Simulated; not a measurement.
# Ta on the Si site in SiC: how the atoms around it move

Ta on the Si site in SiC, a crystal with space group F4̄3m: charge state +1, in a supercell of 54 atoms. The atoms were relaxed with r²SCAN.

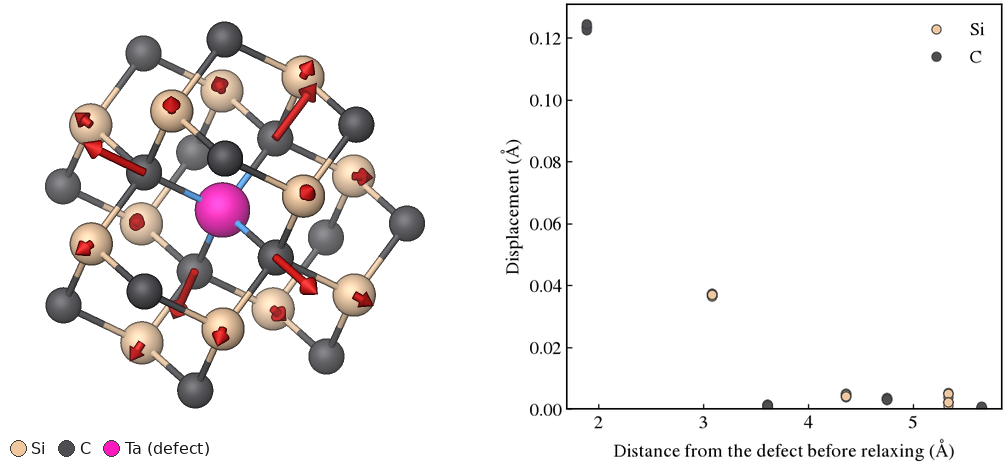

Left: the surroundings of the defect before relaxing, with arrows 12 times as long as the displacements. Right: how far each other atom moves.

The nearest neighbours of the Ta atom are four C. Their distance from it grows from 1.89 to 2.01 Å on average. The largest displacement of another atom is 0.12 Å; beyond 4.6 Å, half the shortest distance between a defect and its periodic image, no atom moves by more than 0.01 Å.

The run (relaxation of atoms, r2SCAN, TaSi26C27, 54 atoms, charge +1, k-mesh 2×2×2, cutoff 500 eV) took 2.1 min on 4 threads of Arm Neoverse V1, shared host.
